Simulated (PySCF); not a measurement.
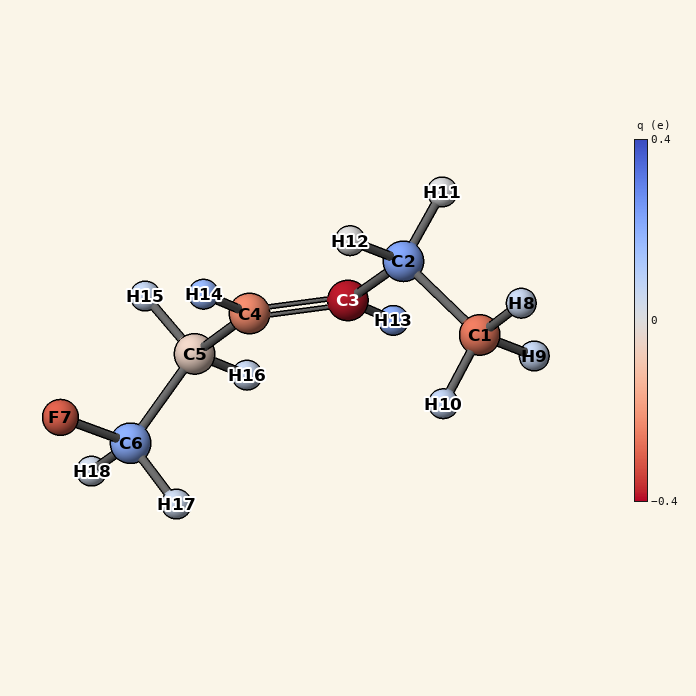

Atoms are coloured by their ESP-fitted charges. Computed geometry: PBE0-D3(BJ)/def2-SVP optimisation. No frequency run is at hand to confirm it as a minimum. Level of theory: PBE0/pcSseg-1 in acetone (IEF-PCM) (PySCF 2.14.0).

Question: Which atom carries the highest charge (most positive or least negative)?

Answer: C2 (0.22 e).

Question: And the lowest?

Answer: C3 (−0.38 e).

Give the ESP-fitted charges atom by atom.

| atom | value (e) |
| --- | --- |
| C1 | −0.26 |
| C2 | 0.22 |
| C3 | −0.38 |
| C4 | −0.23 |
| C5 | −0.05 |
| C6 | 0.20 |
| F7 | −0.30 |
| H8 | 0.06 |
| H9 | 0.07 |
| H10 | 0.07 |
| H11 | 0.01 |
| H12 | 0.00 |
| H13 | 0.20 |
| H14 | 0.17 |
| H15 | 0.07 |
| H16 | 0.06 |
| H17 | 0.05 |
| H18 | 0.04 |

Cost: the PBE0/pcSseg-1 NMR shielding run behind this (18 atoms in its input) needed 68 s of wall time on one thread of Intel Xeon at 2.5 GHz, with a peak memory of 0.94 GiB. The host was shared with other jobs, which can slow a run.
